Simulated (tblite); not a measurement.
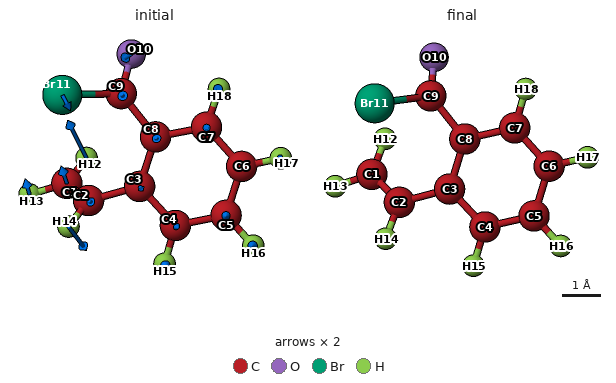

The structure of C9H7BrO before (left) and after (right) a relaxation, at one scale. The blue arrows give the displacements, 2 times their true length.

Style: ball-and-stick. Shown at a tilt.

Theory: GFN2-xTB geometry optimisation, gas phase (tblite 0.8.0). 

Question: Describe what moved and what it gained.

Answer: After 86 geometry steps the energy has fallen by 0.292 eV. H12 moves most after the best rigid fit: 0.74 Å. Largest moves by element: H 0.74 Å, C 0.31 Å, O 0.28 Å, Br 0.25 Å. Among the contacts that change: C9–Br11 1.908 → 2.003 Å, C9–O10 1.225 → 1.181 Å, C1–C2 1.356 → 1.327 Å, C4–C5 1.402 → 1.381 Å. Bond angles that change, for instance: C8–C9–Br11 120.4° → 111.3°, C8–C9–O10 121.9° → 130.6°, C1–C2–C3 121.8° → 124.7°. Among other motions, torsion angles change about C2–C3 by about 30°. Cost: 0.67 s on 1 thread of Arm Neoverse V2, on a shared host.
